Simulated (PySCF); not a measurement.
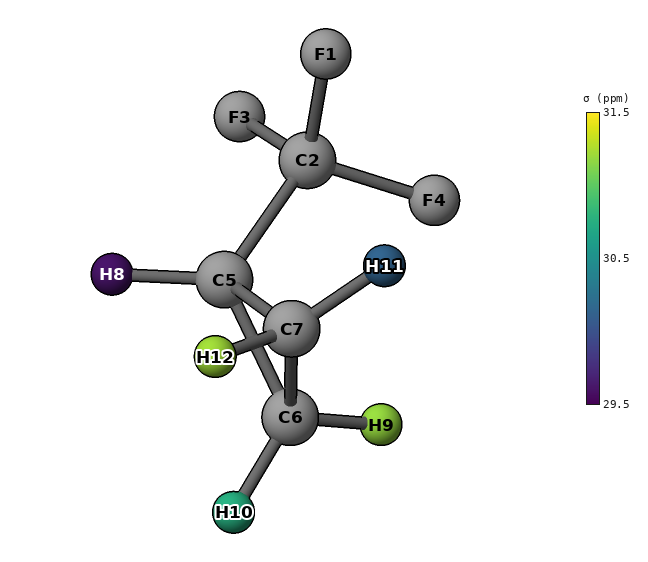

Atoms are coloured by their isotropic NMR shieldings (H only, the others grey). Geometry: a frame of a GFN2-xTB molecular-dynamics simulation, not a minimum. Method: GIAO PBE0/pcSseg-1 NMR shielding, non-relativistic, gas phase (PySCF 2.14.0).

List the isotropic NMR shieldings of the H atoms.

```csv
atom,σ (ppm)
H8,29.61
H9,31.18
H10,30.76
H11,30.14
H12,31.22
```

Timing: the PBE0/pcSseg-1 NMR shielding run behind this (12 atoms in its input) needed 9.7 s of wall time on one thread of Intel Xeon Platinum 8559C, with a peak memory of 0.72 GiB. The host was shared, so the time is rough.
